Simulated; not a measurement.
```xyz
9

C     0.2387    1.2316   -0.7752
Sn   -0.0396   -0.7190   -0.0110
O     0.4216   -0.5937    1.8869
Cl   -2.3148   -1.2562   -0.0981
H    -0.0770    1.2719   -1.8169
H    -0.3641    1.9179   -0.1820
H     1.2902    1.5076   -0.6974
H     0.7660   -2.0428   -0.7242
H     0.1672   -1.3635    2.4009
```

Geometry: PBE0-D4/def2-TZVP; core potentials replace the inner electrons of Sn.

These are results of RKS PBE0-D4/def2-TZVPP, not measurements.

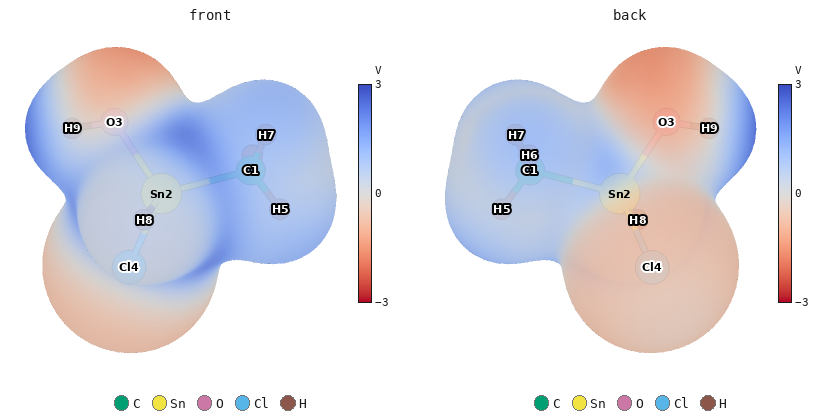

CH$_{5}$ClOSn (SMILES [CH3][SnH]([OH])[Cl]). The molecular electrostatic potential painted on the density surface at 0.002 e/bohr³, seen from the front and from behind; the colour scale runs from red (negative) to blue (positive).

Q: Describe the electrostatic potential map.

A: The most negative region (about −1.5 V) lies over O3, the most positive (about +2.2 V) over Sn2 and H9. O3 is a likely acceptor of a hydrogen bond.

Time and hardware: the PBE0-D4/def2-TZVPP single point behind this (9 atoms in its input) took 4.3 s of wall time on 4 threads of Arm Neoverse V1. The command was `dft run in.yaml --threads 4 --pin off --events-out ev --progress --plain --max-ram 10444MiB`. The host was shared, and the program was a development build.
